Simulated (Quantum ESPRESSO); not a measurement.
# Energy and gap at +3 % biaxial strain: honeycomb BeS, 1 layer

Method. Quantum ESPRESSO 7.5 driven by ASE, PBE, GBRV ultrasoft, ESM (bc1); atomic heights clamped; cell area 10.334 Å² at zero strain.

| strain (%) | energy (meV a cell) | gap on the mesh (eV) |
| --- | --- | --- |
| −3 | 71.75 | 4.464 |
| −1.5 | 17.81 | 4.474 |
| 0 | 0.00 | 4.477 |
| +1.5 | 14.20 | 4.473 |

**Question.** What are energy and gap at +3 %, and how stiff is the sheet?

**Fit.** About zero, E'' = (17.81 + 14.20 − 2 × 0.00)/1.5² = 14.23 meV per %² and E' = (14.20 − 17.81)/3 = −1.20 meV per %. With E = A K ε², where K = (C11 + C22)/2 + C12 (C11 + C12 for a hexagonal sheet), K = 14.23 × 10/(2 × 10.334) × 16.02 = 110 N/m. The parabola gives E(+3 %) = 0.00 + 3 × (−1.20) + 4.5 × 14.23 = 60.4 meV. Continuing the last slope, the gap is 2 × 4.473 − 4.477 = 4.469 eV.

What the calculation gave: E = 57.0 meV and the gap 4.463 eV. The parabola misses by +3.4 meV, too high, since bonds soften under tension. The gap's line misses by +0.006 eV.

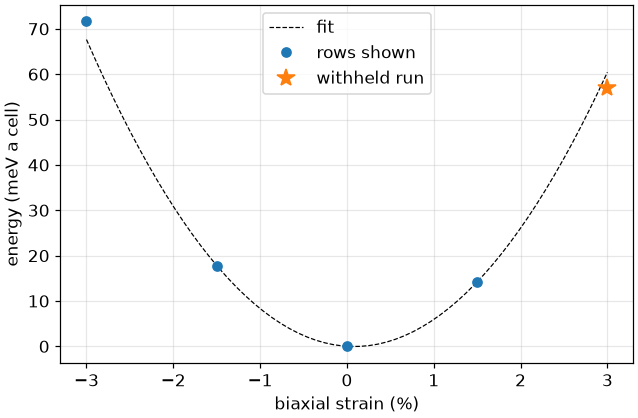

The rows shown, the fit and the withheld run.

**Limits.** Clamped heights stiffen sheets with several planes. Semilocal gap, no spin-orbit coupling.

The run (Quantum ESPRESSO, whole script of 5 runs, PBE, BeS, k-mesh 12×12×1, cutoff 40 Ry) took 1.9 min on 2 MPI ranks of AMD EPYC 7R43 (Zen 3), shared host.
